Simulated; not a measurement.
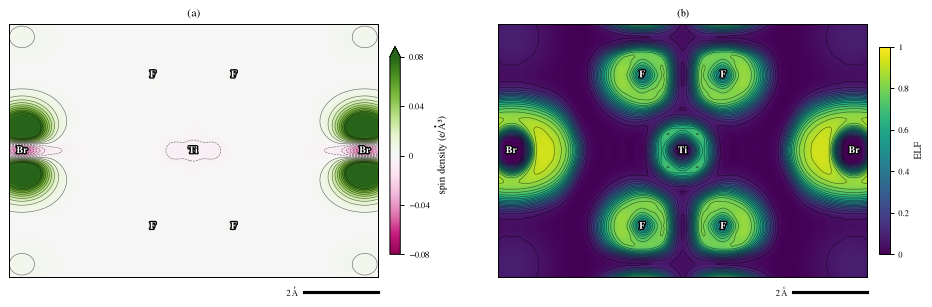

*TiBrF4. (a) magnetisation density (up minus down); (b) ELF on the (110) plane of the conventional cell.*

Space group P6/mmm; a structure generated by program, which may or may not match a known phase; spin-polarised.

Level of theory: DFT PBE, scalar-relativistic, plane waves, PAW.

Core electrons are frozen (PAW), and the valence fields are smoothed inside the atomic spheres.

```cif
data_structure
_symmetry_space_group_name_H-M 'P 1'
_symmetry_Int_Tables_number 1
_cell_length_a 3.5485
_cell_length_b 3.5485
_cell_length_c 9.2677
_cell_angle_alpha 90.000
_cell_angle_beta 90.000
_cell_angle_gamma 120.000
_cell_volume 101.06
loop_
_atom_site_label
_atom_site_type_symbol
_atom_site_fract_x
_atom_site_fract_y
_atom_site_fract_z
_atom_site_occupancy
Ti1 Ti 0.00000 0.00000 0.50000 1
Br1 Br 0.00000 0.00000 0.00000 1
F1 F 0.33333 0.66667 0.61826 1
F2 F 0.33333 0.66667 0.38174 1
F3 F 0.66667 0.33333 0.61826 1
F4 F 0.66667 0.33333 0.38174 1
```

Describe what can be read from this map.

Answer.
- Atoms in the plane: Ti, Br and F.
- Ti–F (2.32 Å): the ELF is about 0.15 at the midpoint: no shared electron pair shows on this line.
- The features right at Ti lie inside the PAW spheres, where the map follows smoothed inner orbitals and isn't to be read closely.
- The largest spin moments sit on Br: +0.5 μB in one cell of 6 atoms: parallel main moments, as they must be, since the calculation's own cell holds one magnetic site. The cell of the calculation (6 atoms) carries 0.6 μB of net spin moment.

Run time: the run behind this (6 atoms in its input, 2 SCF iterations) needed 83 s on one thread of Arm Neoverse V1, with a peak memory of 0.66 GiB. Command: `dft run input.yaml --threads 1 --pin off --max-ram 2560MiB --backend cpu --events-out ev --progress --plain --runs-dir out`. The host was shared, and the program was a development build.
